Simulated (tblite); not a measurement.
# Run report: C$_{6}$H$_{9}$BFS (charge −1), geometry relaxation (part 1 of 4)

- system: C$_{6}$H$_{9}$BFS, charge −1, SMILES C[B-](C)(F)c1cccs1
- method: GFN2-xTB geometry optimisation, gas phase (tblite 0.8.0)

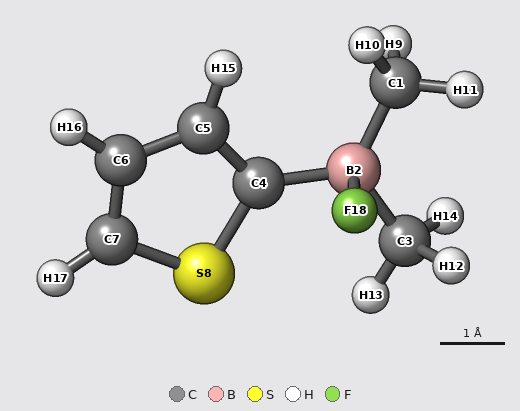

Figure 1. The structure as given in the input (ball-and-stick view, seen at a tilt; atoms are numbered from 1 in the order of the input).

Results in brief:

| quantity | value |
| --- | --- |
| outcome | converged |
| total energy | −731.7000 eV |
| hardware | 1 CPU thread, shared host |
| wall time | 2.7 s |
| peak memory | 0.37 GiB |

The input:
```
{"job": {"kind": "relax", "xc": "GFN2-xTB", "basis": "xTB"}, "charge": -1, "multiplicity": 1}
C     -1.879100    -1.139900     0.165500
B     -1.051200     0.103000    -0.344400
C     -1.740500     1.257300    -1.089000
C      0.483000     0.135300    -0.084200
C      1.270400    -0.773100     0.663700
C      2.637300    -0.440000     0.670400
C      2.913600     0.721600    -0.035000
S      1.507600     1.390300    -0.696700
H     -1.964900    -1.837800    -0.687000
H     -1.471900    -1.709200     1.009400
H     -2.936500    -0.859100     0.420700
H     -2.381000     1.817300    -0.361900
H     -1.106800     1.993500    -1.570000
H     -2.465100     0.874700    -1.846300
H      0.848000    -1.629400     1.150800
H      3.409800    -1.017800     1.213200
H      3.881700     1.203500    -0.167400
F     -0.921800     0.868100     0.924300
```

The first line tells a small driver script what to run in tblite; the rest is the geometry in Å.

Command:
```bash
OMP_NUM_THREADS=1 python <driver script> task.json out
```

What the program printed:
```
step      E/eV     max force
  0    -729.47370    4.708
  1    -730.29767    2.932
  2    -730.83313    1.795
  3    -731.05632    1.002
  4    -731.14906    0.789
  5    -731.20912    0.695
  6    -731.26271    0.633
  7    -731.31228    0.616
  8    -731.35310    0.438
  9    -731.38414    0.461
 10    -731.40770    0.426
 11    -731.42349    0.292
 12    -731.43430    0.232
 13    -731.44343    0.226
 14    -731.45124    0.210
 15    -731.45824    0.224
 16    -731.46524    0.211
 17    -731.47368    0.268
 18    -731.48498    0.313
 19    -731.49829    0.281
 20    -731.50988    0.229
 21    -731.51755    0.235
 22    -731.52199    0.205
 23    -731.52562    0.178
 24    -731.53038    0.172
 25    -731.53635    0.184
 26    -731.54295    0.195
 27    -731.54913    0.196
 28    -731.55457    0.188
 29    -731.55912    0.182
 30    -731.56254    0.153
 31    -731.56523    0.143
 32    -731.56771    0.118
 33    -731.56991    0.103
 34    -731.57136    0.089
 35    -731.57210    0.057
 36    -731.57255    0.048
 37    -731.57306    0.071
 38    -731.57367    0.079
 39    -731.57438    0.076
 40    -731.57504    0.071
 41    -731.57559    0.048
 42    -731.57610    0.072
 43    -731.57672    0.081
 44    -731.57755    0.076
 45    -731.57863    0.085
 46    -731.57986    0.085
 47    -731.58110    0.101
 48    -731.58238    0.099
 49    -731.58377    0.084
 50    -731.58520    0.087
 51    -731.58666    0.082
 52    -731.58822    0.083
 53    -731.58999    0.096
 54    -731.59185    0.114
 55    -731.59311    0.124
 56    -731.59465    0.128
 57    -731.59597    0.089
 58    -731.59734    0.068
 59    -731.59847    0.090
 60    -731.59987    0.113
 61    -731.60136    0.117
 62    -731.60341    0.105
 63    -731.60543    0.132
 64    -731.60566    0.187
 65    -731.60810    0.099
 66    -731.60901    0.087
 67    -731.61051    0.067
 68    -731.61160    0.078
 69    -731.61274    0.063
 70    -731.61355    0.064
 71    -731.61434    0.073
 72    -731.61527    0.106
 73    -731.61611    0.071
 74    -731.61673    0.044
 75    -731.61702    0.042
 76    -731.61743    0.055
 77    -731.61791    0.064
 78    -731.61832    0.050
 79    -731.61855    0.035
 80    -731.61868    0.026
 81    -731.61878    0.027
 82    -731.61893    0.030
 83    -731.61912    0.037
 84    -731.61937    0.049
 85    -731.61969    0.051
 86    -731.62009    0.056
 87    -731.62063    0.077
 88    -731.62123    0.068
 89    -731.62185    0.053
 90    -731.62222    0.051
 91    -731.62252    0.046
 92    -731.62273    0.039
 93    -731.62300    0.046
 94    -731.62322    0.043
 95    -731.62340    0.023
 96    -731.62351    0.022
 97    -731.62361    0.025
 98    -731.62373    0.031
 99    -731.62385    0.027
100    -731.62397    0.028
101    -731.62411    0.027
102    -731.62427    0.031
103    -731.62445    0.037
104    -731.62461    0.027
105    -731.62472    0.023
106    -731.62479    0.022
107    -731.62490    0.027
108    -731.62509    0.043
109    -731.62545    0.079
110    -731.62609    0.115
111    -731.62706    0.130
112    -731.62828    0.101
113    -731.62946    0.080
114    -731.62988    0.072
115    -731.63030    0.130
116    -731.63095    0.057
117    -731.63141    0.054
118    -731.63280    0.074
119    -731.63338    0.047
120    -731.63387    0.064
121    -731.63414    0.047
122    -731.63437    0.051
123    -731.63481    0.092
124    -731.63552    0.067
125    -731.63650    0.068
126    -731.63699    0.070
127    -731.63816    0.111
128    -731.63470    0.243
129    -731.63994    0.124
130    -731.64086    0.060
131    -731.64221    0.155
132    -731.64303    0.055
133    -731.64373    0.054
134    -731.64502    0.104
135    -731.64594    0.088
136    -731.64784    0.091
137    -731.64973    0.077
138    -731.65065    0.118
139    -731.64157    0.349
140    -731.65214    0.091
141    -731.65300    0.087
142    -731.65451    0.155
143    -731.65569    0.100
144    -731.65657    0.051
145    -731.65782    0.153
146    -731.65906    0.089
147    -731.66068    0.101
148    -731.66077    0.182
149    -731.66266    0.140
150    -731.66378    0.078
151    -731.66488    0.086
152    -731.66601    0.071
153    -731.66780    0.093
154    -731.66883    0.105
155    -731.66992    0.121
156    -731.66974    0.158
157    -731.67157    0.062
158    -731.67209    0.051
159    -731.67303    0.126
160    -731.67364    0.064
161    -731.67403    0.090
162    -731.67470    0.057
163    -731.67523    0.053
164    -731.67565    0.061
165    -731.67624    0.054
166    -731.67683    0.057
167    -731.67730    0.064
168    -731.67767    0.060
169    -731.67798    0.069
170    -731.67834    0.053
171    -731.67879    0.056
172    -731.67909    0.043
173    -731.67956    0.048
174    -731.68002    0.041
175    -731.68049    0.050
176    -731.68101    0.057
177    -731.68172    0.077
178    -731.68283    0.118
179    -731.68441    0.148
180    -731.68666    0.140
181    -731.68935    0.127
182    -731.69056    0.187
183    -731.69140    0.110
184    -731.69278    0.073
185    -731.69361    0.091
186    -731.69449    0.102
187    -731.69543    0.057
188    -731.69600    0.062
189    -731.69647    0.052
190    -731.69675    0.054
191    -731.69703    0.039
192    -731.69723    0.033
193    -731.69734    0.030
194    -731.69751    0.026
195    -731.69763    0.027
196    -731.69772    0.027
197    -731.69779    0.023
198    -731.69786    0.021
199    -731.69793    0.025
200    -731.69801    0.028
201    -731.69812    0.028
202    -731.69826    0.023
203    -731.69844    0.031
204    -731.69858    0.026
205    -731.69867    0.019
206    -731.69875    0.022
207    -731.69883    0.028
208    -731.69892    0.030
209    -731.69901    0.025
210    -731.69913    0.020
211    -731.69922    0.021
212    -731.69932    0.021
213    -731.69940    0.022
214    -731.69946    0.018
215    -731.69953    0.022
216    -731.69963    0.027
217    -731.69972    0.029
218    -731.69981    0.022
219    -731.69988    0.016
220    -731.69996    0.013
221    -731.69999    0.010
222    -731.70002    0.009
```

Trajectory as extended XYZ (Å, eV, eV/Å), 45 of the 223 frames kept, from step=0 to step=222:
```
18
Properties=species:S:1:pos:R:3:forces:R:3 step=0 energy=-729.47370
C    -1.8791   -1.1399    0.1655   -1.4960  -1.5230  -1.0030
B    -1.0512    0.1030   -0.3444    0.9160   0.6660   2.6850
C    -1.7405    1.2573   -1.0890   -2.5980   0.8610  -2.3280
C     0.4830    0.1353   -0.0842    3.2850  -2.9480  -1.6390
C     1.2704   -0.7731    0.6637   -0.3270   1.2510  -1.2030
C     2.6373   -0.4400    0.6704    0.4870   0.6540   0.0790
C     2.9136    0.7216   -0.0350    1.1710  -1.2430   1.1090
S     1.5076    1.3903   -0.6967   -0.6290   0.3470  -0.6420
H    -1.9649   -1.8378   -0.6870   -0.1600  -0.2350   0.3350
H    -1.4719   -1.7092    1.0094   -0.0380   0.3620  -0.2440
H    -2.9365   -0.8591    0.4207    0.8960  -0.1640  -0.0840
H    -2.3810    1.8173   -0.3619    0.4570  -0.3570  -0.5640
H    -1.1068    1.9935   -1.5700    0.1600   0.0060  -0.1190
H    -2.4651    0.8747   -1.8463    0.3140   0.4390  -0.0570
H     0.8480   -1.6294    1.1508    0.0070  -0.0910   0.0010
H     3.4098   -1.0178    1.2132   -0.4930   0.3900  -0.4330
H     3.8817    1.2035   -0.1674   -0.4390  -0.1610   0.0980
F    -0.9218    0.8681    0.9243   -1.5120   1.7450   4.0100
18
Properties=species:S:1:pos:R:3:forces:R:3 step=5 energy=-731.20912
C    -1.8976   -1.1673    0.1298   -0.1080   0.0110   0.1250
B    -1.0466    0.2193   -0.1059   -0.1360  -0.0310  -0.0260
C    -1.7880    1.2645   -1.1345   -0.1170   0.1440   0.1140
C     0.5574    0.0095   -0.2330   -0.1720   0.3990   0.5430
C     1.3052   -0.7807    0.5952   -0.0510  -0.0910  -0.2960
C     2.6663   -0.4214    0.6925    0.1050  -0.0670  -0.1710
C     2.9457    0.7103   -0.0058    0.2030  -0.1440   0.1330
S     1.5402    1.3551   -0.7467   -0.0870  -0.1860  -0.4640
H    -1.9807   -1.8846   -0.7018    0.1760   0.4010   0.1540
H    -1.4850   -1.7003    0.9860   -0.0250  -0.1320  -0.0310
H    -2.9121   -0.8758    0.4152    0.0060  -0.1390  -0.0820
H    -2.3917    1.8268   -0.4208   -0.2590   0.2570  -0.3450
H    -1.1103    1.9884   -1.5993   -0.0530  -0.1920  -0.0420
H    -2.4769    0.8822   -1.9079    0.4540  -0.0740   0.2910
H     0.8686   -1.6126    1.1276    0.1270  -0.0300  -0.1450
H     3.4072   -1.0104    1.2117    0.0400   0.0640   0.1100
H     3.8871    1.2008   -0.1543    0.1120   0.0470   0.0840
F    -1.0559    0.9545    1.1883   -0.2140  -0.2360   0.0490
18
Properties=species:S:1:pos:R:3:forces:R:3 step=10 energy=-731.40770
C    -1.9058   -1.1554    0.1597    0.1040   0.1020  -0.0460
B    -1.0869    0.2563   -0.0291    0.0070   0.1410   0.1290
C    -1.8001    1.2958   -1.0975    0.1600  -0.1400   0.0540
C     0.5383    0.0700   -0.1618   -0.1170  -0.0800  -0.1940
C     1.3205   -0.7954    0.5422   -0.0570   0.1130   0.3030
C     2.6880   -0.4454    0.6482   -0.0070  -0.0470   0.0530
C     2.9748    0.6959   -0.0176   -0.0060   0.0770  -0.4190
S     1.5715    1.2934   -0.8511    0.0870   0.1400   0.2550
H    -1.9308   -1.8075   -0.7075    0.0960  -0.0090  -0.2360
H    -1.4954   -1.7359    0.9838   -0.0410  -0.0120   0.0640
H    -2.9363   -0.9144    0.4064   -0.1170  -0.0580   0.0830
H    -2.4793    1.9212   -0.5217   -0.0360   0.1200  -0.0750
H    -1.1013    1.9517   -1.6151    0.1380   0.0770   0.1200
H    -2.3900    0.8236   -1.8783   -0.0750  -0.2630  -0.0390
H     0.9035   -1.6291    1.0786   -0.0330  -0.1040  -0.0070
H     3.4102   -0.9929    1.2382   -0.0190  -0.0260  -0.0430
H     3.9148    1.2085   -0.1255   -0.0450  -0.0550  -0.0240
F    -1.1630    0.9183    1.2845   -0.0380   0.0240   0.0210
18
Properties=species:S:1:pos:R:3:forces:R:3 step=15 energy=-731.45824
C    -1.9033   -1.1455    0.1580   -0.0550  -0.0590   0.0080
B    -1.1004    0.2810    0.0099    0.0260  -0.0820   0.0140
C    -1.7910    1.2907   -1.0868   -0.0690   0.0630  -0.0480
C     0.5236    0.0782   -0.1532    0.0950   0.0860   0.1840
C     1.3071   -0.7716    0.5751    0.0340  -0.0370  -0.0840
C     2.6843   -0.4434    0.6395   -0.0250  -0.0080  -0.0090
C     2.9834    0.6689   -0.0782   -0.0560   0.0040   0.1430
S     1.5648    1.3140   -0.8291   -0.0970   0.0050   0.0520
H    -1.8924   -1.7679   -0.7399    0.0390   0.0800   0.0320
H    -1.5089   -1.7426    0.9819    0.0500  -0.0110  -0.0700
H    -2.9470   -0.9443    0.4099    0.0130  -0.0200  -0.0990
H    -2.4954    1.9535   -0.5782    0.0050  -0.0770  -0.0080
H    -1.0749    1.9442   -1.5887    0.0480  -0.0880  -0.0280
H    -2.3590    0.7620   -1.8571    0.1230   0.0110   0.0100
H     0.9065   -1.6453    1.0658   -0.0290   0.0930   0.0470
H     3.4087   -0.9932    1.2290   -0.0510   0.0070  -0.1160
H     3.9186    1.1991   -0.1367   -0.0570  -0.0930  -0.1540
F    -1.1920    0.9208    1.3150    0.0050   0.1240   0.1250
18
Properties=species:S:1:pos:R:3:forces:R:3 step=20 energy=-731.50988
C    -1.8999   -1.1316    0.1584    0.0840   0.0460   0.0420
B    -1.1226    0.3156    0.0981   -0.0370   0.1410   0.0610
C    -1.7687    1.2790   -1.0682    0.1260  -0.0780   0.0220
C     0.4952    0.1379   -0.0484   -0.0970  -0.0490  -0.0780
C     1.2912   -0.7593    0.5943   -0.0510   0.0440   0.2190
C     2.6679   -0.4487    0.6178    0.0580  -0.0980  -0.1570
C     2.9534    0.6583   -0.1070   -0.0030   0.1590   0.0410
S     1.5115    1.3613   -0.7554    0.0840   0.0700  -0.0110
H    -1.8102   -1.6720   -0.7841    0.0310  -0.0140  -0.0080
H    -1.5032   -1.7708    0.9439   -0.0010  -0.0800   0.0520
H    -2.9639   -1.0041    0.3583    0.0050   0.0450  -0.0020
H    -2.5203    1.9590   -0.6730   -0.0250   0.0040   0.0660
H    -1.0109    1.8871   -1.5625   -0.0110   0.0600  -0.0190
H    -2.2503    0.6728   -1.8330   -0.0330   0.0210  -0.1230
H     0.8881   -1.6246    1.0859   -0.0590  -0.0770   0.1340
H     3.4061   -1.0159    1.1604    0.0890  -0.1250  -0.0360
H     3.9047    1.1345   -0.2537   -0.0060   0.0280  -0.0660
F    -1.2355    0.9801    1.4042   -0.1520  -0.0960  -0.1360
18
Properties=species:S:1:pos:R:3:forces:R:3 step=25 energy=-731.53635
C    -1.8840   -1.1276    0.1642   -0.0400  -0.0820  -0.0470
B    -1.1327    0.3308    0.1207    0.0550  -0.0980  -0.0980
C    -1.7532    1.2694   -1.0728   -0.0550   0.0390  -0.0630
C     0.4833    0.1511   -0.0127    0.0830   0.0450   0.1580
C     1.2790   -0.7430    0.6399    0.0920  -0.0470  -0.1070
C     2.6690   -0.4687    0.5898   -0.0140   0.0930   0.1280
C     2.9437    0.6709   -0.0942   -0.0090  -0.0880  -0.1340
S     1.4967    1.3848   -0.7179    0.0350  -0.0640   0.0580
H    -1.7747   -1.6452   -0.7899    0.0210  -0.0400   0.0060
H    -1.5047   -1.7927    0.9403    0.0070   0.0400   0.0190
H    -2.9534   -1.0082    0.3411   -0.0050   0.0150   0.0190
H    -2.5171    1.9430   -0.6818    0.0020  -0.0220  -0.0370
H    -0.9963    1.8872   -1.5587   -0.0100   0.0460   0.0310
H    -2.2184    0.6646   -1.8542    0.0000   0.0500   0.0100
H     0.8726   -1.6136    1.1337    0.0580   0.1170   0.0260
H     3.4212   -1.0547    1.1027   -0.0340  -0.0340  -0.1150
H     3.8959    1.1210   -0.3171   -0.0610  -0.0360   0.0550
F    -1.2938    0.9892    1.4031   -0.1250   0.0660   0.0900
18
Properties=species:S:1:pos:R:3:forces:R:3 step=30 energy=-731.56254
C    -1.8673   -1.1328    0.1618    0.0110   0.0360  -0.0140
B    -1.1499    0.3447    0.1578   -0.0360   0.0520   0.0670
C    -1.7332    1.2625   -1.0810    0.0060   0.0170   0.0330
C     0.4741    0.2007    0.0991   -0.0330   0.0450  -0.0030
C     1.2824   -0.7245    0.6868   -0.0390   0.0540   0.0680
C     2.6713   -0.4778    0.5751   -0.0100  -0.0780  -0.1140
C     2.9323    0.6481   -0.1337    0.0170  -0.0220  -0.0010
S     1.4760    1.4133   -0.6486   -0.0380   0.0500  -0.0200
H    -1.7047   -1.6096   -0.8045   -0.0720  -0.1330   0.0220
H    -1.5073   -1.8134    0.9347    0.0450   0.0710  -0.0130
H    -2.9419   -1.0262    0.3132   -0.0030  -0.0390  -0.0670
H    -2.5249    1.9255   -0.7335   -0.0380  -0.0120   0.0130
H    -0.9699    1.8968   -1.5348    0.0080   0.0040   0.0160
H    -2.1543    0.6461   -1.8768    0.0210   0.0170  -0.0140
H     0.8737   -1.5711    1.2118    0.0550  -0.0330   0.0350
H     3.4355   -1.1241    0.9809    0.0160   0.0040   0.0350
H     3.8747    1.0868   -0.3974    0.0890  -0.0070   0.0170
F    -1.4337    1.0133    1.4254    0.0010  -0.0260  -0.0580
18
Properties=species:S:1:pos:R:3:forces:R:3 step=35 energy=-731.57210
C    -1.8636   -1.1345    0.1533   -0.0020  -0.0050   0.0000
B    -1.1579    0.3511    0.1609   -0.0120  -0.0040  -0.0350
C    -1.7321    1.2684   -1.0818    0.0150   0.0010   0.0040
C     0.4717    0.2198    0.1289   -0.0130  -0.0200  -0.0260
C     1.2820   -0.7117    0.7060    0.0040  -0.0250  -0.0210
C     2.6721   -0.4911    0.5530    0.0110   0.0340   0.0240
C     2.9360    0.6374   -0.1509    0.0050   0.0220   0.0090
S     1.4753    1.4223   -0.6367    0.0380  -0.0030   0.0180
H    -1.7092   -1.6451   -0.7978    0.0290  -0.0110  -0.0110
H    -1.4958   -1.7949    0.9384    0.0010   0.0280   0.0370
H    -2.9398   -1.0345    0.2956   -0.0120  -0.0230   0.0060
H    -2.5357    1.9175   -0.7358   -0.0200   0.0210   0.0020
H    -0.9684    1.9105   -1.5236   -0.0080   0.0310   0.0280
H    -2.1402    0.6574   -1.8883    0.0270  -0.0130  -0.0120
H     0.8917   -1.5616    1.2418   -0.0160   0.0160   0.0000
H     3.4381   -1.1403    0.9554   -0.0320   0.0140  -0.0070
H     3.8852    1.0759   -0.4005   -0.0140  -0.0430  -0.0340
F    -1.4766    1.0122    1.4182   -0.0020  -0.0190   0.0190
```

Hardware used: one thread of Arm Neoverse V2. The machine was shared with other jobs.
